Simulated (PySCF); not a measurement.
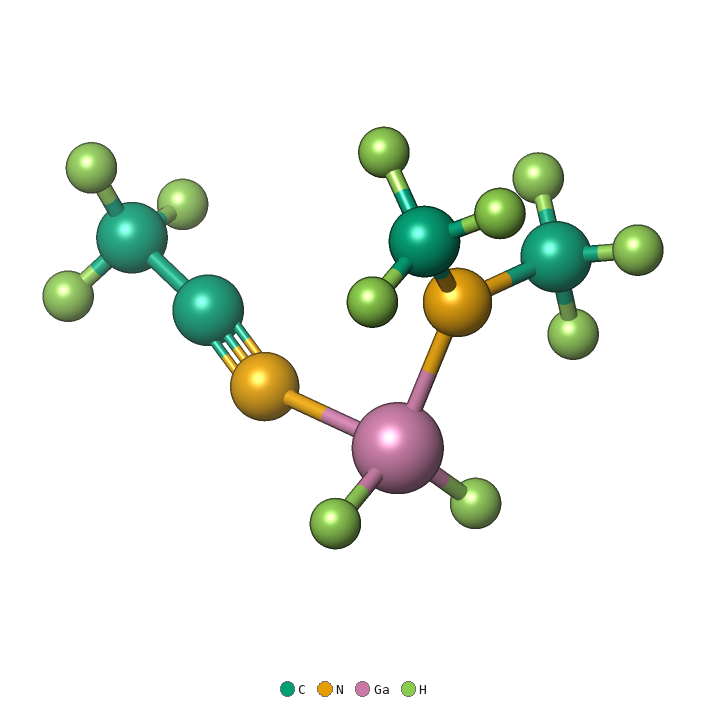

Geometry: a frame of a GFN2-xTB molecular-dynamics simulation, not a minimum. Level of theory: PBE0/pcSseg-1, gas phase (PySCF 2.14.0).

### Give the HOMO–LUMO gap at this level.

3.89 eV.

### Estimate the HOMO energy (Kohn–Sham orbital).

−4.83 eV.

### What is the dipole moment?

7.21 D.

Timing: the PBE0/pcSseg-1 NMR shielding run behind this (18 atoms in its input) took 71 s of wall time on one thread (processor not recorded).
